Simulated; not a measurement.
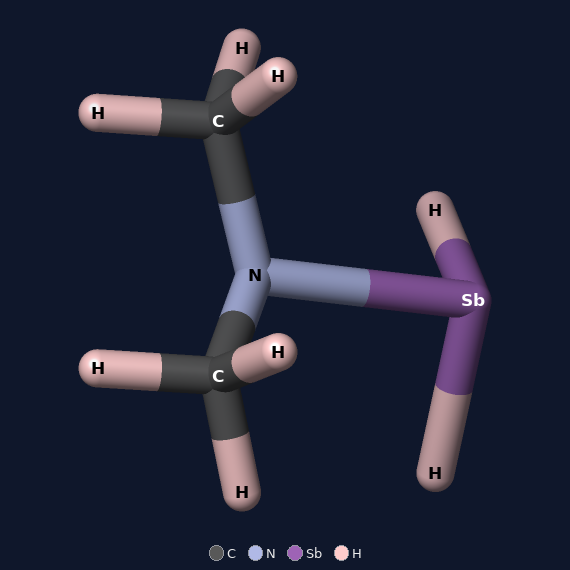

The structure as it stands in the input.

Input:

```yaml
crystal:
  periodic: [false, false, false]
  atoms:
    - {symbol: C, position_ang: [-0.215674, 1.224793, -0.604854]}
    - {symbol: N, position_ang: [0.168959, -0.106754, -0.193859]}
    - {symbol: C, position_ang: [0.940402, -0.084149, 1.028546]}
    - {symbol: Sb, position_ang: [-1.422405, -1.413524, -0.114594]}
    - {symbol: H, position_ang: [0.686063, 1.829096, -0.763489]}
    - {symbol: H, position_ang: [-0.842755, 1.764765, 0.126719]}
    - {symbol: H, position_ang: [-0.756440, 1.189603, -1.554609]}
    - {symbol: H, position_ang: [1.261006, -1.094771, 1.296048]}
    - {symbol: H, position_ang: [1.845309, 0.516533, 0.874277]}
    - {symbol: H, position_ang: [0.409099, 0.347500, 1.895373]}
    - {symbol: H, position_ang: [-1.594904, -1.438574, -1.819255]}
    - {symbol: H, position_ang: [-0.401659, -2.789719, -0.136404]}
basis:
  gaussian: {orbitals: def2-SVP}
hamiltonian: {xc: {name: PBE}}
md: {timestep: 2 fs, n_steps: 30, ensemble: nve, temperature: 1500, initial_velocities: maxwell_boltzmann, seed: 920}
```

Command:

```sh
dft run in.yaml --threads 4 --pin off --events-out ev --progress --plain --max-ram 10444MiB
```

Result (its end):

```
mean field -10221.97299357 eV, -375.6505788114 hartree, gradient 2.1e-5 eV, S^2 0.000000; 1 other end points of the search recorded, 0 dependent functions left out
the calculation of the forces begins
reference -10221.97303021 eV, -375.6505801579 hartree; 25, 25 occupied and 83, 83 virtual orbitals, 1268 factors
md step    30: t =    60.00 fs  T =   728.8 K  F+E_penalty+E_count = -10221.97299357 eV  E_kin = 0.941988 eV  conserved = -10221.03100559 eV  (32 SCF iters)
Total energy: -10221.97303021 eV, -375.6505801579 hartree
Atom 0 at     0.085803     1.432574    -0.615989 Å, force    -0.483185     0.249855    -1.253185 eV/Å
Atom 1 at     0.051795     0.110741    -0.028814 Å, force     1.093510    -0.325088     0.054006 eV/Å
Atom 2 at     1.113464     0.108885     0.997403 Å, force    -1.053974     0.703910     1.490427 eV/Å
Atom 3 at    -1.472087    -1.491971    -0.124499 Å, force     2.505658     0.407672    -0.935886 eV/Å
Atom 4 at     1.112927     1.530809    -1.156733 Å, force    -1.040187     0.382942     0.711748 eV/Å
Atom 5 at    -0.056629     2.267740     0.174300 Å, force     0.284065    -0.573063    -0.800166 eV/Å
Atom 6 at    -0.693244     1.609101    -1.447916 Å, force     0.651465    -0.321473     0.944360 eV/Å
Atom 7 at     1.165306    -0.816994     1.574253 Å, force     0.277635    -0.904735    -0.213322 eV/Å
Atom 8 at     2.189140     0.523236     0.854983 Å, force    -1.191005    -0.733337    -1.012943 eV/Å
Atom 9 at     0.764779     0.789691     1.826356 Å, force     0.168517     0.247790     0.017766 eV/Å
Atom 10 at    -1.830101    -1.120454    -1.844350 Å, force     0.110487    -0.100565     0.562500 eV/Å
Atom 11 at    -0.071533    -2.781091    -0.655411 Å, force    -1.322985     0.966092     0.434696 eV/Å
Dipole moment:    -0.242044    -0.048777     0.115330 e Å
```

The calculation finished and met its thresholds.

Cost: the run behind this (12 atoms in its input) needed 35 s (wall time) on 4 threads of Arm Neoverse V2. The host was shared, and the program was a development build.
